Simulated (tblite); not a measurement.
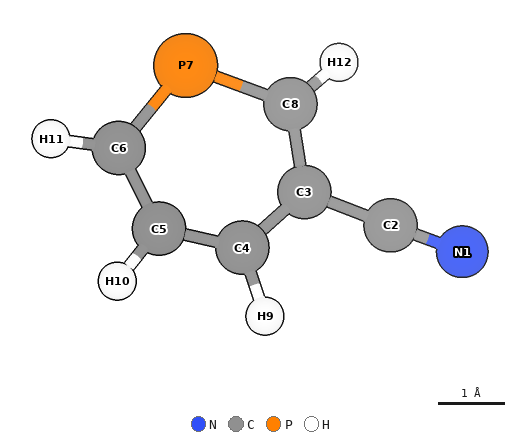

C$_{6}$H$_{4}$NP, before the relaxation. Style: ball-and-stick. Shown at a tilt.

Method: tblite, GFN2-xTB geometry optimisation, gas phase.

```xyz
12

N     3.3719   -1.1156   -0.3125
C     2.2785   -0.6611   -0.1999
C     0.9606   -0.0989   -0.0402
C    -0.1352   -0.9019   -0.1883
C    -1.4370   -0.5613   -0.0706
C    -1.9205    0.7058    0.1842
P    -0.6883    1.9252    0.3960
C     0.9092    1.2576    0.2313
H     0.0870   -1.9730   -0.3958
H    -2.2063   -1.3374   -0.2101
H    -2.9873    0.8934    0.2490
H     1.7686    1.8664    0.3308
```

> What does the optimiser find from here?

The largest move after the best rigid fit is that of H11, 0.14 Å. Largest moves by element: H 0.14 Å, P 0.13 Å, C 0.12 Å, N 0.09 Å. Near-neighbour distances that change, for instance: N1–C2 1.189 → 1.146 Å, C4–H9 1.113 → 1.080 Å, C4–C5 1.351 → 1.384 Å, C3–C4 1.367 → 1.395 Å. Among the angles between lasting bonds that change: C6–P7–C8 111.6° → 99.9°, C5–C6–P7 114.6° → 125.8°, C3–C8–P7 115.4° → 125.0°. After 28 geometry steps the energy has fallen by 57.7 kJ/mol.

History of the run:

```tsv
step	E − E(0), kJ/mol
0	0.00
1	21.67
2	-31.02
3	-40.82
4	-46.18
5	-52.02
6	-54.90
7	-56.43
8	-56.98
9	-57.30
10	-57.41
11	-57.45
12	-57.48
13	-57.51
14	-57.53
15	-57.55
16	-57.56
17	-57.58
18	-57.59
19	-57.60
20	-57.61
21	-57.63
22	-57.66
23	-57.67
24	-57.67
25	-57.68
26	-57.68
27	-57.68
28	-57.68
```

The structure at the end:

```xyz
12

N     3.3309   -1.0398   -0.2967
C     2.2645   -0.6345   -0.1870
C     0.9488   -0.1241   -0.0506
C    -0.1222   -1.0059   -0.1992
C    -1.4360   -0.5880   -0.0833
C    -1.8007    0.7154    0.1866
P    -0.7103    2.0461    0.4256
C     0.8041    1.2302    0.2241
H     0.0908   -2.0437   -0.4115
H    -2.2171   -1.3263   -0.2116
H    -2.8567    0.9451    0.2582
H     1.7051    1.8247    0.3194
```

After the run, drawn alike:

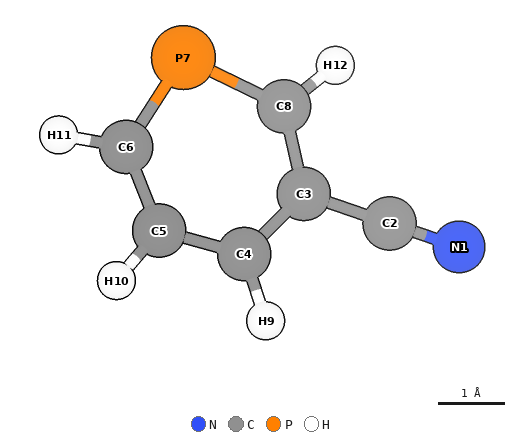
